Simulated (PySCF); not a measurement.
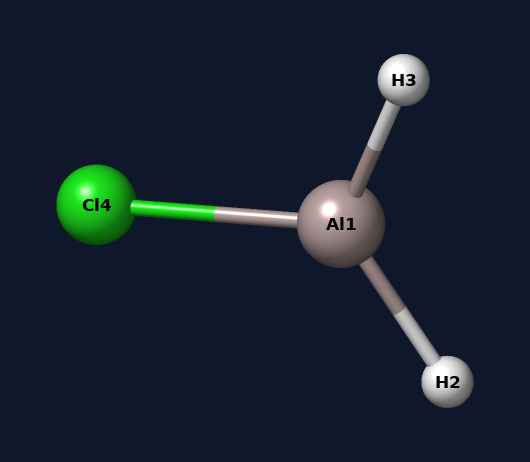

The geometry was computed by an optimisation with PBE0-D3(BJ)/def2-SVP. No frequency run is at hand to confirm it as a minimum. Method: B3LYP/pcJ-1 indirect spin-spin coupling, non-relativistic, gas phase (PySCF 2.14.0). Isotopes: 27Al, 1H.

Give the spin–spin coupling constants of these pairs, with the number of bonds between them: Al1/H2, Al1/H3, H2/H3.

```csv
pair,bonds apart,J (Hz)
"Al1, H2",1,389.9
"Al1, H3",1,390.2
"H2, H3",2,67.4
```

Timing: the B3LYP/pcJ-1 indirect spin-spin coupling run behind this (4 atoms in its input) took 1.8 s of wall time on one thread (processor not recorded).
